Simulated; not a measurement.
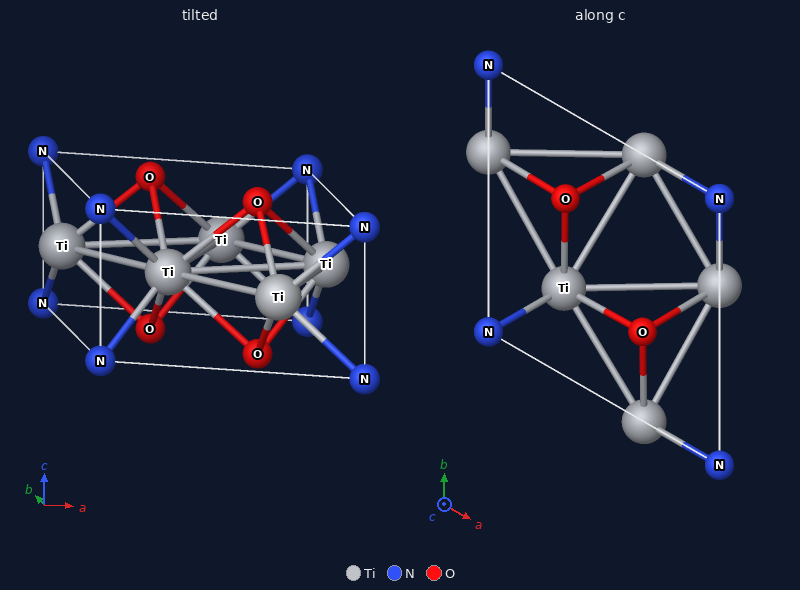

Crystal structure, ball-and-stick style, seen slightly off an axis and along the c axis. The lines enclose the conventional unit cell; boundary atoms appear with their images.

Ti3NO2, space group P-62m (No. 189), a = 4.949 Å, b = 4.949 Å, c = 2.769 Å, α = 90.00°, β = 90.00°, γ = 120.00°. Starting structure: a structure type filled with these elements by a generator (whether the compound takes this form wasn't checked). Earlier steps of the study may have refined or changed the cell and positions. The program was used for an electronic-structure calculation on it.

This one geometry was computed with an electronic-structure code (DFT, plane waves, PAW) at three levels of theory: PBE+U (U_eff = 4.00 eV on Ti d), PBE and PBEsol.

Question: Which level gives the highest pressure at this volume, and what does that say about its equilibrium volume?

Answer: Highest: PBE+U (U_eff = 4.00 eV on Ti d) (6.7 GPa), which points to the largest equilibrium volume. Lowest, with the smallest volume: PBEsol (-8.7 GPa). Levels within 0.5 GPa of each other can't be told apart.

Question: How does the band gap change with the level of theory?

Answer: All levels give a metal.

Question: Collect the results in a table.

Answer:
| level | cutoff (eV) | k-mesh of the run's cell | gap (eV) | pressure (GPa) |
| --- | --- | --- | --- | --- |
| PBE+U (U_eff = 4.00 eV on Ti d) | 420 | 12×12×14 | metal | 6.7 |
| PBE | 420 | 12×12×14 | metal | 0.0 |
| PBEsol | 420 | 12×12×14 | metal | -8.7 |

Gaps are taken on the k-mesh, the band path or extra points of each run.

Wall-clock times with 6 atoms in the input: PBEsol single point, 77 s; PBE single point, 78 s; PBE+U single point, 93 s. They ran on one thread of Intel Xeon 6975P-C (Granite Rapids). Launch command: `dft run input.yaml --threads 1 --pin off --max-ram 2560MiB --backend cpu --events-out ev --progress --plain --runs-dir out`. This isn't a like-for-like benchmark. The hosts were shared, and the program was a development build.
